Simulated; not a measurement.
# C₃H₉InO (SMILES CC[O][InH][CH3]): what the fields show

The calculation's input:

```
crystal:
  periodic: [false, false, false]
  atoms:
    - {symbol: C, position_ang: [0.437912, 1.587112, -1.046253]}
    - {symbol: C, position_ang: [-0.698293, 0.596886, -1.214491]}
    - {symbol: O, position_ang: [-1.483605, 0.487984, -0.063326]}
    - {symbol: In, position_ang: [-0.964301, -0.638516, 1.505756]}
    - {symbol: C, position_ang: [0.825561, -1.771918, 1.195212]}
    - {symbol: H, position_ang: [0.048035, 2.562541, -0.746607]}
    - {symbol: H, position_ang: [0.999691, 1.707874, -1.977190]}
    - {symbol: H, position_ang: [1.137198, 1.248388, -0.274091]}
    - {symbol: H, position_ang: [-1.346260, 0.929349, -2.037559]}
    - {symbol: H, position_ang: [-0.282114, -0.375455, -1.527943]}
    - {symbol: H, position_ang: [-2.107583, -0.447794, 2.759944]}
    - {symbol: H, position_ang: [1.022381, -1.866807, 0.126999]}
    - {symbol: H, position_ang: [0.743562, -2.764137, 1.639473]}
    - {symbol: H, position_ang: [1.667825, -1.255518, 1.660086]}
basis:
  gaussian: {orbitals: def2-TZVPP}
hamiltonian: {xc: pbe0, dispersion: d4}
output: {orbitals: {seedname: orbitals}}
```

Run with:

```sh
dft run in.yaml --threads 2 --pin off --events-out ev --progress --plain --max-ram 22528MiB --backend cuda --devices 0, --max-vram 18GiB
```

Geometry: PBE0-D4/def2-TZVP; core potentials replace the inner electrons of In.

These are results of RKS PBE0-D4/def2-TZVPP, not measurements.

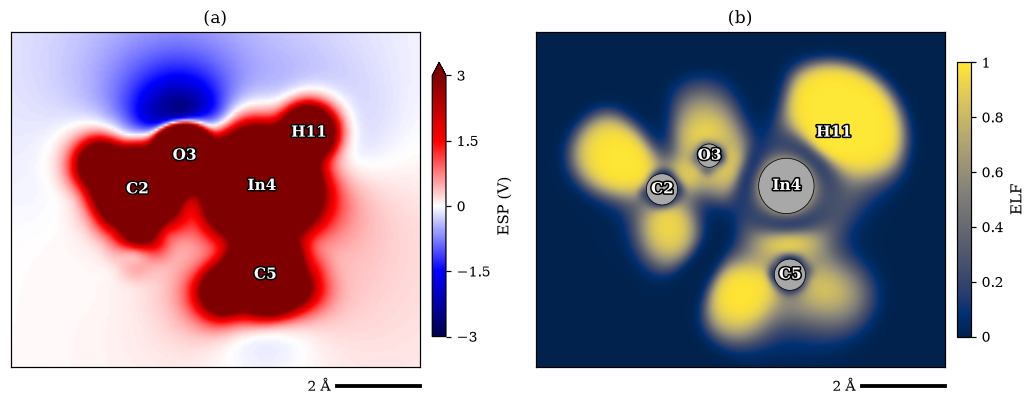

Figure 1. (a) electrostatic potential; (b) ELF on the plane of atoms O3, In4 and C5. Grey discs cover the atomic cores in the ELF map.

> What do the fields say about this system?

- The plane passes through C, O, In and H nuclei.
- C–O (1.40 Å): the ELF peaks at about 0.85 between the atoms (a shared but strongly polarised pair).
- In–O (2.00 Å): the ELF peaks at about 0.85 in the valence shell of O, 0.6 Å from its nucleus, and drops to about 0.15 between the two atoms.
- C–In (2.14 Å): the ELF peaks at about 0.90 in the valence shell of C, 0.7 Å from its nucleus, and drops to about 0.20 between the two atoms.
- In–H (1.71 Å): the ELF climbs to about 1 towards the hydrogen.
- The ELF also peaks beside O3, away from the bonds: lone-pair regions.
- In this plane, outside the dense part of the molecule, the potential is most negative (−2.5 V) near O3.

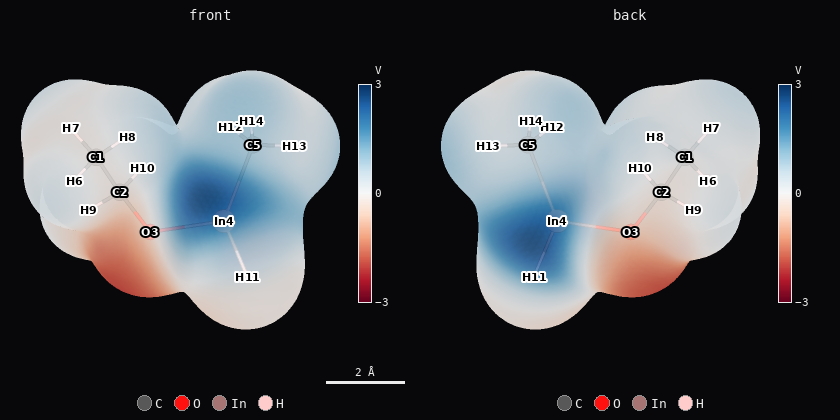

Figure 2. The electrostatic potential painted on the density surface at 0.002 e/bohr³, seen from the front and from behind; red is negative and blue positive.

> Which sites attract a positive test charge, and which a negative one?

A positive charge is drawn to the negative regions and a negative charge to the positive ones. The most negative region (about −1.9 V, or −44 kcal/mol for a unit charge) lies over O3, the most positive (about +2.7 V, or +62 kcal/mol for a unit charge) over In4. O3 is a likely acceptor of a hydrogen bond.

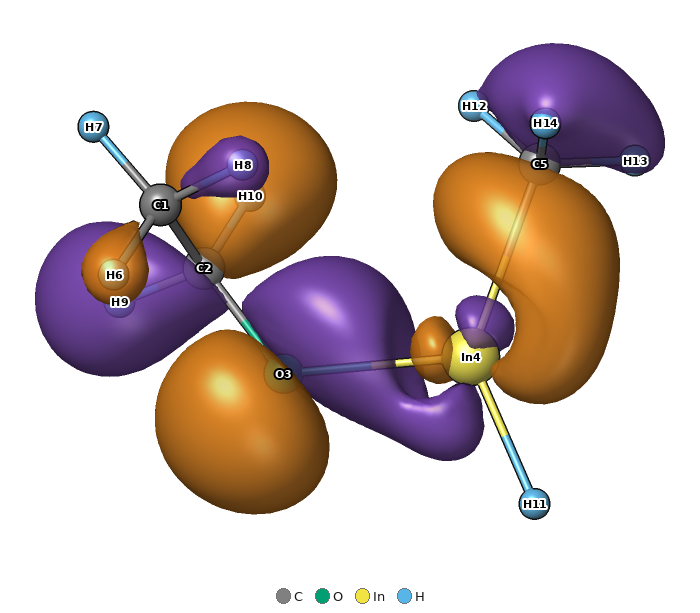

Figure 3. The HOMO at ±0.08 Å⁻³ᐟ² (orange and purple are the two phases), seen across its widest extent.

> Describe this orbital and give its energy.

By Hirshfeld shares it lies mainly on O3 (about 50 %), C2 (about 10 %), In4 (about 10 %), C5 (about 10 %) and H10 (about 5 %). Its energy is −7.14 eV.

Time and hardware: the PBE0-D4/def2-TZVPP single point behind this (14 atoms in its input) took 1.8 s on one NVIDIA H100 GPU, with 2 threads of AMD EPYC 7R13. The host and GPU were shared, and the program was a development build.
